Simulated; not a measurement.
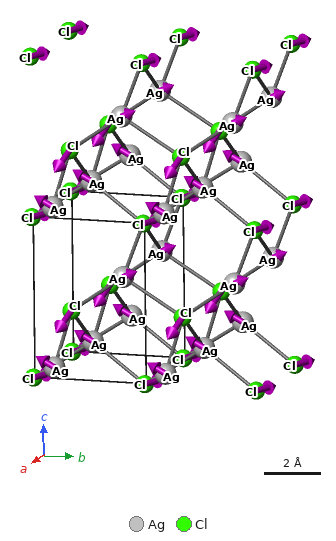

A relaxation of crystalline AgCl (a generated structure, set up in P1) (coarse preliminary run). The starting structure is drawn; purple arrows show the displacements (the part carried along by the change of the cell is left out), 10 times their true length.

A ball-and-stick model of the cell of the calculation, repeated 2 × 2 × 2 with one cell outlined, seen slightly off an axis.

Computed with an electronic-structure code, DFT PBE, scalar-relativistic, plane waves, PAW. Set-up: plane-wave cutoff 420 eV; k-point mesh 4 × 4 × 2; occupations gaussian; smearing width 0.1 eV; no spin polarisation; cell and atoms relaxed; force threshold 0.025 eV/Å; at most 60 steps.

Atoms of which element are displaced furthest, and by how much?

Chlorine: up to 0.13 Å, against 0.08 Å for silver.

Describe the change and its energy.

The atom that moves furthest relative to the cell is a Cl atom (0.13 Å roughly along [3 0 −1]). By element the largest moves are Cl 0.13 Å, Ag 0.08 Å. Cell: a 4.294 → 4.286 Å (−0.2 %), b 4.257 → 4.302 Å (+1.0 %), c 5.954 → 6.040 Å (+1.4 %), α 88.5° → 90.0°, β 88.2° → 89.9°, γ 88.4° → 89.2°. Volume +2.4 %. Some distances before and after: Ag–Cl 2.440 → 2.614 Å, Ag–Cl 2.752 → 2.623 Å, Ag–Cl 2.519 → 2.630 Å, Ag–Cl 2.710 → 2.635 Å. Bond angles that change, for instance: Ag–Cl–Ag 102.6° → 107.2°, Ag–Cl–Ag 113.0° → 109.2°, Cl–Ag–Cl 104.5° → 108.3°. The space group stays P1 (No. 1). After 2 accepted moves (3 points after the start) the energy has fallen by 25.5 meV per atom. The largest force component goes from 0.5 to 0.0076 eV/Å. Pressure: 1.30 GPa at the start and −0.02 GPa at the end. The SCF was repeated once at an unchanged geometry on a basis and grid sized afresh for the cell, which shifted the energy by 0.1 meV per atom at most.

The PBE cell relaxation behind this (4 atoms in its input) took 23 s of wall time on one thread of Arm Neoverse V1, with a peak memory of 0.34 GiB. Command: `dft run input.yaml --threads 1 --pin off --max-ram 2560MiB --backend cpu --events-out ev --progress --plain --runs-dir out`. The host was shared, and the program was a development build.
